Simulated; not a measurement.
Single-point calculation, with input and output: CH6BNP

- system: CH6BNP, multiplicity 2
- method: HF/def2-SVP, UHF

The geometry was optimised with r2SCAN/def2-SVP.

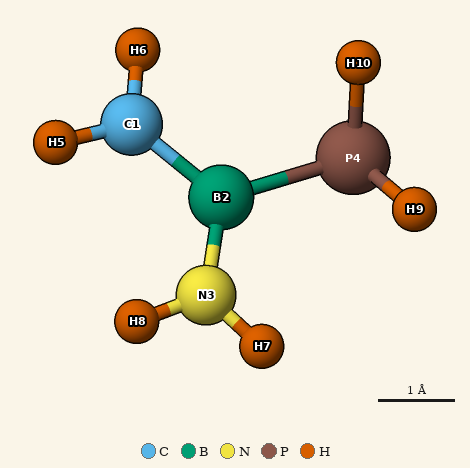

The structure as given in the input (ball-and-stick view, seen at a tilt; atoms are numbered from 1 in the order of the input).

### The input
```yaml
crystal:
  periodic: [false, false, false]
  atoms:
    - {symbol: C, position_ang: [-0.904404, 1.051326, -0.022988]}
    - {symbol: B, position_ang: [0.072379, -0.127136, 0.151639]}
    - {symbol: N, position_ang: [0.421267, -0.574917, 1.440505]}
    - {symbol: P, position_ang: [0.699373, -1.085730, -1.416795]}
    - {symbol: H, position_ang: [-1.279567, 1.638521, 0.826258]}
    - {symbol: H, position_ang: [-1.277188, 1.386594, -0.996983]}
    - {symbol: H, position_ang: [1.065262, -1.334660, 1.624472]}
    - {symbol: H, position_ang: [0.026044, -0.170172, 2.282748]}
    - {symbol: H, position_ang: [2.001216, -1.445323, -0.950503]}
    - {symbol: H, position_ang: [1.144619, 0.051397, -2.153851]}
basis:
  gaussian:
    orbitals: def2-SVP
magnetization:
  spin_polarized: true
  initial_magnetization: 1
hamiltonian:
  xc: hf
```

Command:
```bash
dft run molecule.yaml --threads 1 --pin off --max-ram 3480MiB --events-out events.jsonl --progress --plain --runs-dir runs
```

### The program's output
```
Functional definition: HF
  name "HF"
  exchange = exact_x
  correlation = 0
907 factors; integrals over basis functions are off by at most 9.4e-4 eV
mean field evaluation 1: about -12542.0276 eV, gradient 2.4e1 eV
mean field evaluation 2: about -12542.0995 eV, gradient 2.3e1 eV
mean field evaluation 4: about -12545.7444 eV, gradient 2.9e0 eV
mean field evaluation 8: about -12545.8778 eV, gradient 2.0e-1 eV
mean field evaluation 16: about -12536.5195 eV, gradient 3.0e1 eV
mean field evaluation 32: about -12545.8787 eV, gradient 1.1e-1 eV
mean field -12545.87912948 eV, -461.0525541062 hartree, gradient 2.5e-5 eV, S^2 0.761245; 0 other end points of the search recorded, 0 dependent functions left out
reference -12545.87912948 eV, -461.0525541062 hartree; 20, 19 occupied and 70, 71 virtual orbitals, 907 factors
Total energy: -12545.87912948 eV, -461.0525541062 hartree
```

### Summary

```json
{"quantity": "outcome", "value": "converged"}
{"quantity": "total energy", "value": "−461.052554 hartree"}
{"quantity": "basis functions", "value": "90"}
{"quantity": "⟨S²⟩", "value": "0.761"}
{"quantity": "SCF solution under orbital rotations", "value": "stable"}
{"quantity": "hardware", "value": "1 thread of Arm Neoverse V1, 24 GiB of memory available, shared host"}
{"quantity": "wall time", "value": "2 s"}
{"quantity": "peak memory", "value": "0.16 GiB"}
```
